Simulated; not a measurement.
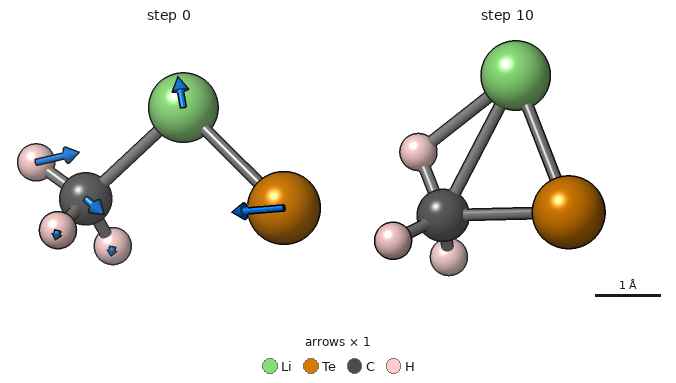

The structure of CH₃LiTe before (left) and after (right) a relaxation, at one scale. The blue arrows give the displacements, at their true length.

A ball-and-stick model, seen at a tilt.

The calculation used an electronic-structure code, RKS PBE-D4/def2-SVP. Settings: force threshold 0.03 eV/Å; at most 250 steps.

Q: Summarise the run.

A: The Te atom moves most after the best rigid fit: 0.95 Å. By element the largest moves are Te 0.95 Å, H 0.79 Å, Li 0.52 Å, C 0.45 Å. Near-neighbour distances that change, for instance: C–Te 3.549 → 2.235 Å, H–Li 2.695 → 2.034 Å, C–Li 2.170 → 2.470 Å, Li–Te 2.486 → 2.423 Å. Bond angles that change, for instance: Li–C–H 106.9° → 54.4°, Te–Li–C 99.1° → 54.3°, Li–C–H 110.4° → 124.9°. Over 10 geometry steps the energy falls by 49.8 kcal/mol. The largest force component goes from 1 to 0.0069 eV/Å. Cost: 14 s on 2 threads of Arm Neoverse V2 (shared host).
